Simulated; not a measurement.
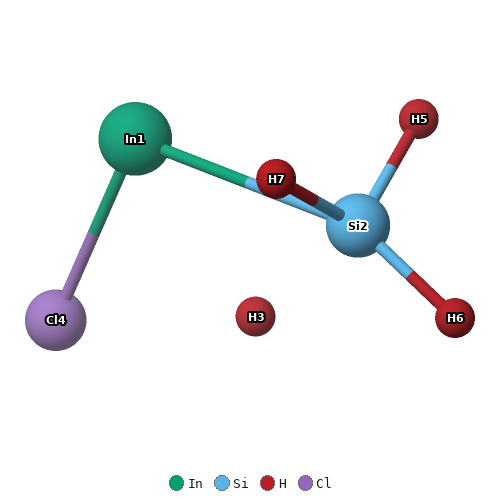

The system is the reacting system ClH₄InSi (fragments HIn + ClH₃Si where the first distance is long, ClIn + H₄Si where the second is long); the picture shows the reference structure. Coordinates scanned: (1) distance Si2–H3 (bond that forms); (2) distance In1–H3 (bond that breaks). Relaxed at each point: all other coordinates. The scan uses a 10 × 10 grid. Points are written as (first, second). Energies are in kJ/mol, from the lowest grid point. Energies and slopes of some neighbouring points disagree (a jump in structure or state, or too coarse a mesh). The reference is spin-restricted, so regions where a bond is pulled apart into radicals lie too high. Computed with an electronic-structure code, RKS PBE0-D4/def2-SVP.

Its coordinates:

```json
{"atom": "In", "x (Å)": "-1.9334", "y (Å)": "-0.5015", "z (Å)": "-0.1701"}
{"atom": "Si", "x (Å)": "0.7884", "y (Å)": "0.6609", "z (Å)": "-0.3082"}
{"atom": "H", "x (Å)": "0.1672", "y (Å)": "-0.7840", "z (Å)": "0.6924"}
{"atom": "Cl", "x (Å)": "-1.8808", "y (Å)": "-2.3898", "z (Å)": "1.4004"}
{"atom": "H", "x (Å)": "0.5907", "y (Å)": "0.3556", "z (Å)": "-1.7513"}
{"atom": "H", "x (Å)": "2.2384", "y (Å)": "0.7889", "z (Å)": "0.0243"}
{"atom": "H", "x (Å)": "0.0295", "y (Å)": "1.8699", "z (Å)": "0.1125"}
```

Range: distance Si2–H3 (bond that forms) from 1.278 to 3.078 Å; distance In1–H3 (bond that breaks) from 1.557 to 2.757 Å.

**Predict the map.**

The lowest grid point is at (1.553 Å, 2.757 Å). It lies in a valley that leaves the map towards separated partners. Some other grid points that lie below all their computed neighbours, which need not make them true minima: (2.593 Å, 1.861 Å) (106 kJ/mol higher). The highest grid point, (2.362 Å, 1.557 Å), lies 263 kJ/mol above the lowest.

| second ↓, first → | 1.278 | 1.393 | 1.553 | 1.734 | 1.931 | 2.141 | 2.362 | 2.593 | 2.832 | 3.078 |
| --- | --- | --- | --- | --- | --- | --- | --- | --- | --- | --- |
| 2.757 | 58 | 10 | 0 | 36 | 87 | 138 | 200 | 207 | 210 | 212 |
| 2.593 | 59 | 12 | 1 | 36 | 85 | 146 | 207 | 182 | 184 | 187 |
| 2.433 | 63 | 14 | 10 | 37 | 85 | 133 | 190 | 158 | 160 | 163 |
| 2.280 | 69 | 20 | 14 | 40 | 86 | 142 | 187 | 137 | 138 | 141 |
| 2.133 | 80 | 30 | 22 | 46 | 91 | 144 | 198 | 120 | 121 | 123 |
| 1.992 | 97 | 45 | 36 | 57 | 99 | 150 | 201 | 109 | 109 | 111 |
| 1.861 | 121 | 67 | 47 | 74 | 113 | 149 | 196 | 106 | 106 | 108 |
| 1.740 | 155 | 98 | 75 | 90 | 135 | 168 | 211 | 115 | 115 | 116 |
| 1.634 | 198 | 139 | 113 | 124 | 166 | 206 | 246 | 136 | 135 | 136 |
| 1.557 | 242 | 180 | 152 | 160 | 199 | 226 | 263 | 163 | 162 | 163 |

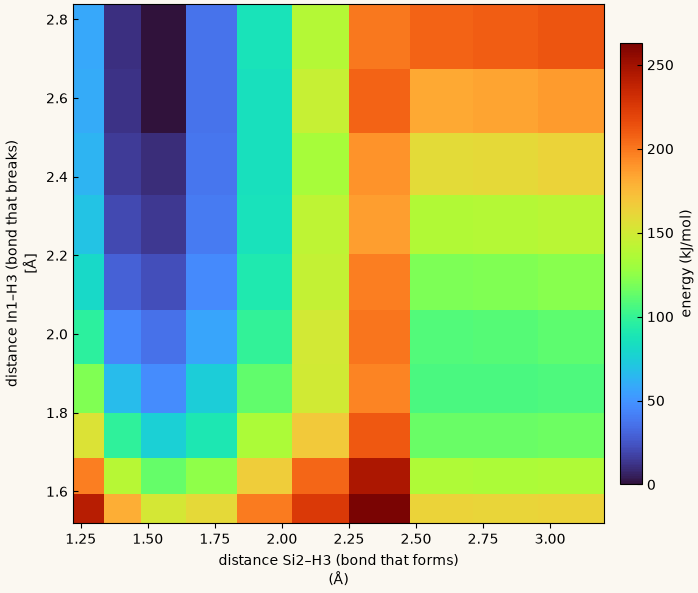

In the figure: one coloured cell a grid point.

Time for the 100 points that were run: 23 min on 1 thread of Arm Neoverse V2 (shared host).
